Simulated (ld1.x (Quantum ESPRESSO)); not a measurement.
# Pseudopotential generation for Cd: PAW, LDA (PZ)

Task: generate the file, and judge it by its errors in other configurations, its logarithmic derivatives, its ghosts and its cutoff.

Method: ld1.x (Quantum ESPRESSO) 7.5, LDA (PZ), scalar-relativistic.

2 further runs of the same task are left out: 1 that didn't finish, 1 set aside as unsound or not needed.

## (1) The design

The settings as typed:

```json
{
  "element": "cadmium (Cd, Z = 48)",
  "type": "PAW",
  "frozen core": "[Ar] 3d10",
  "valence charge": "20",
  "reference configuration": "4s2 4p6 4d10 5s2 5p0",
  "partial waves": "4s (bound): rcut 1.25, rcutus 1.70 bohr; 5s (bound): rcut 1.25, rcutus 1.70 bohr; 4p (bound): rcut 1.70, rcutus 2.10 bohr; 5p (bound, empty): rcut 1.70, rcutus 2.10 bohr; 4d (bound): rcut 1.20, rcutus 1.45 bohr; 4d channel at -0.3 Ry: rcut 1.20, rcutus 1.45 bohr",
  "local potential": "all-electron potential smoothed inside 2.28 bohr (lloc = -2)",
  "core correction": "Bessel-smoothed model core, default radius (core density twice the valence density)",
  "augmentation charge": "PSQ, inside the norm-conserving radii"
}
```

## (2) Generating the potential

The input, Cd.in:

```
 &input
   title='Cd', zed=48., rel=1, dft='PZ', iswitch=3,
   config='[Kr] 4d10 5s2 5p0',
   nld=3, rlderiv=2.50, eminld=-10.0, emaxld=5.0, deld=0.04
 /
 &inputp
   pseudotype=3, lpaw=.true., tm=.true., lloc=-2, rcloc=2.28,
   nlcc=.true., new_core_ps=.true.,
   which_augfun='PSQ', rmatch_augfun_nc=.true.,
   file_pseudopw='Cd.UPF', file_wfcaegen='ae.wfc', file_wfcncgen='nc.wfc', file_beta='beta', file_chi='chi', file_wfcusgen='us.wfc'
 /
6
4S  1  0   2.00   0.00  1.25  1.70  0.0
5S  2  0   2.00   0.00  1.25  1.70  0.0
4P  2  1   6.00   0.00  1.70  2.10  0.0
5P  3  1   0.00   0.00  1.70  2.10  0.0
4D  3  2  10.00   0.00  1.20  1.45  0.0
4D  3  2   0.00  -0.30  1.20  1.45  0.0
 &test
   configts(1)='4s2 4p6 4d10 5s2 5p0'
 /
```

Command:

```console
ld1.x < Cd.in > Cd.out
```

The output, Cd.out (without the banner and most projector matrices):

```text
     Program LD1 v.7.5
     --------------------------- All-electron run ----------------------------

     Cd
     scalar relativistic calculation

     atomic number is 48.00
     dft =PZ   lsd =0 sic =0 latt =0  beta=0.20 tr2=1.0E-14
     Exchange-correlation= PZ
                           (   1   1   0   0   0   0   0)
     mesh =1239 r(mesh) =  99.86297 a.u. xmin = -7.00 dx = 0.01250
     1 Ry =  13.60569312 eV, c = 137.03599908

     n l     nl                  e(Ry)          e(Ha)          e(eV)
     1 0     1S 1( 2.00)     -1947.2329      -973.6165    -26493.4535
     2 0     2S 1( 2.00)      -289.1580      -144.5790     -3934.1949
     2 1     2P 1( 6.00)      -259.6260      -129.8130     -3532.3916
     3 0     3S 1( 2.00)       -53.8567       -26.9283      -732.7574
     3 1     3P 1( 6.00)       -44.1687       -22.0843      -600.9454
     4 0     4S 1( 2.00)        -7.7793        -3.8896      -105.8426
     4 1     4P 1( 6.00)        -4.9234        -2.4617       -66.9860
     3 2     3D 1(10.00)       -28.9592       -14.4796      -394.0100
     4 2     4D 1(10.00)        -0.8743        -0.4372       -11.8957
     5 0     5S 1( 2.00)        -0.4381        -0.2191        -5.9613
     5 1     5P 1( 0.00)        -0.0978        -0.0489        -1.3302

     final scf error:  7.1E-15 reached in  24 iterations

     Etot =  -11179.219158 Ry,   -5589.609579 Ha, -152101.025213 eV

     Ekin =   11629.873110 Ry,    5814.936555 Ha,  158232.484588 eV
     Encl =  -27039.620360 Ry,  -13519.810180 Ha, -367892.776776 eV
     Eh   =    4528.931538 Ry,    2264.465769 Ha,   61619.252685 eV
     Exc  =    -298.403446 Ry,    -149.201723 Ha,   -4059.985710 eV

     normalization and overlap integrals

     s(1S/1S) =  1.000000  <r> =   0.0304  <r2> =    0.0013  r(max) =   0.0198
     s(2S/2S) =  1.000000  <r> =   0.1318  <r2> =    0.0205  r(max) =   0.1112
     s(2P/2P) =  1.000000  <r> =   0.1149  <r2> =    0.0161  r(max) =   0.0888
     s(3S/3S) =  1.000000  <r> =   0.3590  <r2> =    0.1474  r(max) =   0.3259
     s(3P/3P) =  1.000000  <r> =   0.3576  <r2> =    0.1484  r(max) =   0.3178
     s(4S/4S) =  1.000000  <r> =   0.8784  <r2> =    0.8751  r(max) =   0.7916
     s(4P/4P) =  1.000000  <r> =   0.9598  <r2> =    1.0568  r(max) =   0.8427
     s(3D/3D) =  1.000000  <r> =   0.3350  <r2> =    0.1335  r(max) =   0.2668
     s(4D/4D) =  1.000000  <r> =   1.2925  <r2> =    2.0445  r(max) =   0.9790
     s(5S/5S) =  1.000000  <r> =   2.8667  <r2> =    9.5110  r(max) =   2.3194
     s(5P/5P) =  1.000000  <r> =   4.3420  <r2> =   22.6485  r(max) =   3.2505

     ------------------------ End of All-electron run ------------------------

     --------------------- Generating PAW atomic setup --------------------

      Generating local potential from pseudized AE potential:
      Matching radius rcloc =   2.2800
      Enforcing V''(0)=0 (lloc=-2)

      Local pseudo, rcloc= 2.291 Estimated cut-off energy=     6.21 Ry

      Computing core charge for nlcc:

       r > 0.57 : true rho core
      Core charge pseudized with two Bessel functions
      Integrated core pseudo-charge :  17.44
      Wfc-us  4S rcutus= 1.697  Estimated cut-off energy=    19.99 Ry
      Wfc-us  5S rcutus= 1.697  Estimated cut-off energy=    40.75 Ry
      Wfc-us  4P rcutus= 2.125  Estimated cut-off energy=    19.98 Ry
      Wfc-us  5P rcutus= 2.125  Estimated cut-off energy=    15.34 Ry
      Wfc-us  4D rcutus= 1.461  Estimated cut-off energy=    54.24 Ry
      Wfc-us  4D rcutus= 1.461  Estimated cut-off energy=    56.67 Ry

     Required augmentation: PSQ   radius:    2.100000

     Q pseudized with Bessel functions
     Expected ecutrho=     329.1848 due to l1=  2   l2=  2

     Estimated PAW energy = -595.933635 Ryd

     The PAW screened D coefficients
    -7.64988    -1.52494     0.00000     0.00000     0.00000     0.00000
    -1.52494    -2.11943     0.00000     0.00000     0.00000     0.00000
     0.00000     0.00000    -5.26371    -0.23815     0.00000     0.00000
     0.00000     0.00000    -0.23815     0.06747     0.00000     0.00000
     0.00000     0.00000     0.00000     0.00000    -4.66047    -2.83289
     0.00000     0.00000     0.00000     0.00000    -2.83289    -1.72741

     The PAW descreened D coefficients (US)
    -6.76042    -2.40577     0.00000     0.00000     0.00000     0.00000
    -2.40577    -3.18806     0.00000     0.00000     0.00000     0.00000
     0.00000     0.00000    -1.74492     0.41542     0.00000     0.00000
     0.00000     0.00000     0.41542     0.16563     0.00000     0.00000
     0.00000     0.00000     0.00000     0.00000    -3.56585     0.44668
     0.00000     0.00000     0.00000     0.00000     0.44668    -1.58529

     ------------------- End of pseudopotential generation -------------------

     [... the all-electron block is printed once more ...]


     Computing logarithmic derivative in   2.48449

       Warning: n=3, l=1 expected 1 nodes, found 0
       Setting wfc to zero for this iteration
       (This warning will only be printed once per wavefunction)

       Zero norm: self consistency problem; state:  5 (l=  1, j=0.0)
     Computing logarithmic derivative in   2.48449
     Computing the partial wave expansion
     R is outside the sphere for l=    0 j= 0.00
     R is outside the sphere for l=    0 j= 0.00
     R is outside the sphere for l=    1 j= 0.00
     R is outside the sphere for l=    1 j= 0.00
     R is outside the sphere for l=    2 j= 0.00
     R is outside the sphere for l=    2 j= 0.00

     ---------------------- Testing the pseudopotential ----------------------

     Cd
     scalar relativistic calculation

     atomic number is 48.00   valence charge is 20.00
     dft = SLA  PZ   NOGX NOGC   lsd =0 sic =0 latt =0  beta=0.20 tr2=1.0E-14
     mesh =1239 r(mesh) =  99.86297 xmin = -7.00 dx = 0.01250

     n l     nl             e AE (Ry)        e PS (Ry)    De AE-PS (Ry)
     1 0     4S   1( 2.00)       -7.77929       -7.77920       -0.00009
     2 1     4P   1( 6.00)       -4.92338       -4.92330       -0.00008
     3 2     4D   1(10.00)       -0.87432       -0.87426       -0.00005
     2 0     5S   1( 2.00)       -0.43815       -0.43814       -0.00001
     3 1     5P   1( 0.00)       -0.09777       -0.09777        0.00000

     eps = 5.7E-16  iter = 12

     Etot =  -11179.219158 Ry,   -5589.609579 Ha, -152101.025213 eV
     Etotps =  -595.933641 Ry,    -297.966821 Ha,   -8108.090247 eV

     Ekin =     447.972306 Ry,     223.986153 Ha,    6094.973729 eV
     Encl =   -1036.730796 Ry,    -518.365398 Ha,  -14105.441066 eV
     Ehrt =     291.228518 Ry,     145.614259 Ha,    3962.365845 eV
     Ecxc =    -298.403670 Ry,    -149.201835 Ha,   -4059.988756 eV
     (Ecc =     -84.341766 Ry,     -42.170883 Ha,   -1147.528189 eV)

     ---------------------- End of pseudopotential test ----------------------
```

Run time: 2.1 s. Hardware: 1 thread, shared host. This counts the later configuration tests of the new file too.

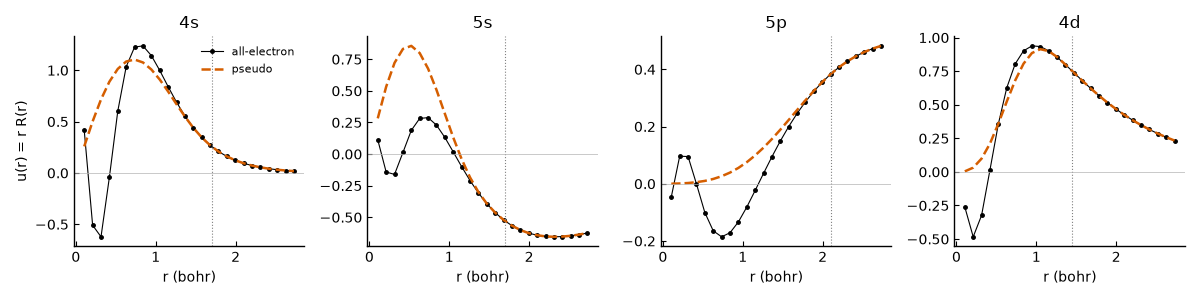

All-electron and pseudo partial waves (4s, 5s, 5p, 4d), with the matching radii dotted. The curves join 26 sampled radii, too few to resolve the innermost nodes.

## (3) Configuration tests

The input, Cd.test.in:

```
 &input
   title='Cd', zed=48., rel=1, dft='PZ', iswitch=2,
   config='[Kr] 4d10 5s2 5p0'
 /
 &test
   file_pseudo='Cd.UPF', nconf=10,
   configts(1)='4s2 4p6 4d10 5s2 5p0',
   configts(2)='4s2 4p6 4d10 5s1 5p0',
   configts(3)='4s2 4p6 4d10 5s0 5p0',
   configts(4)='4s2 4p6 4d9 5s0 5p0',
   configts(5)='4s2 4p6 4d10 5s1.5 5p0',
   configts(6)='4s2 4p6 4d8 5s0 5p0',
   configts(7)='4s1 4p6 4d10 5s2 5p0',
   configts(8)='4s2 4p6 4d9 5s2 5p1',
   configts(9)='4s2 4p6 4d10 5s1 5p0', lsdts(9)=1,
   configts(10)='4s2 4p6 4d9 5s0 5p0', lsdts(10)=1
 /
```

Command:

```console
ld1.x < Cd.test.in > Cd.test.out
```

Cd.test.out, the pseudopotential blocks, each with the warnings that came before it:

```text
     Warning: n=3, l=1 expected 1 nodes, found 0
     ---------------------- Testing the pseudopotential ----------------------

     Cd
     scalar relativistic calculation

     atomic number is 48.00   valence charge is 20.00
     dft =SLA  PZ   NOGX NOGC   lsd =0 sic =0 latt =0  beta=0.20 tr2=1.0E-14
     mesh =1239 r(mesh) =  99.86297 xmin = -7.00 dx = 0.01250

     n l     nl             e AE (Ry)        e PS (Ry)    De AE-PS (Ry)
     1 0     4S   1( 2.00)       -7.77929       -7.77920       -0.00009
     2 1     4P   1( 6.00)       -4.92338       -4.92330       -0.00008
     3 2     4D   1(10.00)       -0.87432       -0.87426       -0.00005
     2 0     5S   1( 2.00)       -0.43815       -0.43814       -0.00001
     3 1     5P   1( 0.00)       -0.09777       -0.09777        0.00000

     eps = 7.9E-16  iter = 12

     Etot =  -11179.219158 Ry,   -5589.609579 Ha, -152101.025213 eV
     Etotps =  -595.933641 Ry,    -297.966821 Ha,   -8108.090247 eV

     Ekin =     447.972306 Ry,     223.986153 Ha,    6094.973729 eV
     Encl =   -1036.730796 Ry,    -518.365398 Ha,  -14105.441066 eV
     Ehrt =     291.228518 Ry,     145.614259 Ha,    3962.365845 eV
     Ecxc =    -298.403670 Ry,    -149.201835 Ha,   -4059.988756 eV
     (Ecc =     -84.341766 Ry,     -42.170883 Ha,   -1147.528189 eV)

     ---------------------- End of pseudopotential test ----------------------
```

9 tests gave no usable energy difference (4s2 4p6 4d10 5s1 5p0; 4s2 4p6 4d10 5s0 5p0; 4s2 4p6 4d9 5s0 5p0; 4s2 4p6 4d10 5s1.5 5p0; others); the test run stopped with "negative rho".

## (4) Does it scatter like the atom?

Taken from the files of the generation run. The phase is arctan(r·u′/u) with u = r·R, unwrapped, with energies in Ry. A pole is an energy at which the radial function vanishes at the test radius. The pseudo phase is shifted by a multiple of π to meet the all-electron one at the reference energy. Levels narrower than the energy grid can be missing from the poles. n/a: a narrow level or a reset projector energy made the automatic matching unsafe. The last column is the largest difference on the grid between −1 and +1 Ry.

```tsv
channel	radius (bohr)	reference (Ry)	poles AE	poles PS	window around the reference with phases within 0.05 rad (Ry)	largest difference near zero (rad)
s	2.48	-0.44	1.90	1.91	n/a	n/a
p	2.48	-0.10	-4.89, 3.25	-4.89, 3.48	the whole range	0.009
d	2.48	-0.87	-0.66	-0.66	the whole range	0.000
```

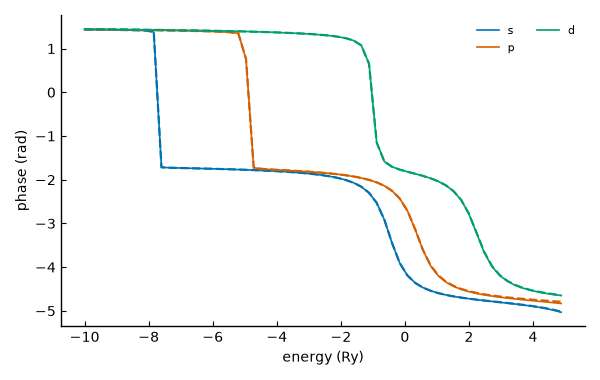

All-electron (solid) and pseudo (dashed) phases against energy.

## (5) Plane-wave convergence, by spherical Bessel functions

A separate test, outside the generator: the pseudo-atom's Hamiltonian at the reference potential is diagonalised in spherical Bessel functions j_l(qr) that vanish at 20 bohr, with q² up to the cutoff.

All-electron valence levels (Ry): 4s -7.7793, 5s -0.4381, 4p -4.9234, 5p -0.0978, 4d -0.8743. The lowest levels of each channel (Ry) by cutoff; the last column sums, over occupied levels, occupation times the distance from the level at 400 Ry. A positive value at high cutoff is not a bound level.

```csv
cutoff (Ry),s #1,s #2,p #1,p #2,d #1,f #1,Σ f·Δε (mRy)
8,-7.5249,-0.2701,-4.3226,-0.0928,0.0579,0.1143,13775.3
15,-7.7561,-0.3258,-4.9176,-0.0981,-0.0811,0.1143,8242.2
21,-7.7780,-0.3840,-4.9229,-0.0981,-0.4557,0.1143,4304.4
35,-7.7790,-0.4376,-4.9234,-0.0981,-0.8298,0.1143,451.2
50,-7.7792,-0.4386,-4.9234,-0.0981,-0.8735,0.1143,11.7
55,-7.7793,-0.4388,-4.9234,-0.0981,-0.8736,0.1143,9.7
70,-7.7793,-0.4389,-4.9234,-0.0981,-0.8740,0.1143,5.3
90,-7.7793,-0.4389,-4.9234,-0.0981,-0.8745,0.1143,1.0
100,-7.7793,-0.4390,-4.9234,-0.0981,-0.8745,0.1143,1.0
120,-7.7793,-0.4390,-4.9234,-0.0981,-0.8745,0.1143,0.4
400,-7.7793,-0.4390,-4.9234,-0.0981,-0.8746,0.1143,0.0
```

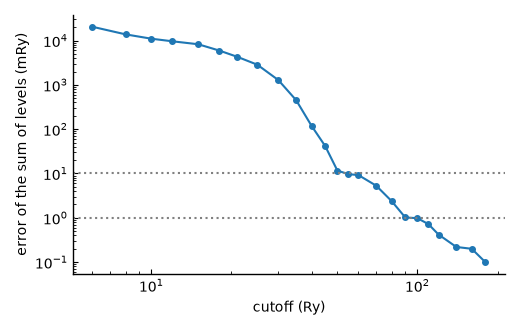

Occupation-weighted error of the valence levels against the cutoff; the dotted lines mark 10 and 1 mRy.

The sum stays within 10 mRy from 55 Ry and within 1 mRy from 100 Ry. The sum leaves out empty levels, which can need more. Ghost test: no level below the all-electron spectrum of its channel (s, p, d, f tested).

## (6) Summary of results

| quantity | value |
| --- | --- |
| cutoffs for 10 and 1 mRy, occupied levels | 55 Ry and 100 Ry |
| bound ghosts | none found |
| configuration tests | no usable energy difference |
| largest phase difference near zero energy, channels read | 0.009 rad |
| lowest eigenvalue of the overlap (Bessel basis) | 0.115 (s) |
| density cutoff estimated by the generator | 329 Ry |

**Reading.** The test run broke off, so later configurations gave nothing; no test gave an energy difference. By its cutoff, 55 Ry for the looser tolerance, it is of middling hardness. The slowest occupied level is 4d: taken alone it needs 55 Ry to come within 1 mRy, against 40 Ry for 5s. No bound ghost shows below the valence levels. Near zero energy the phases of the channels with partial waves that could be evaluated agree within 0.009 rad.
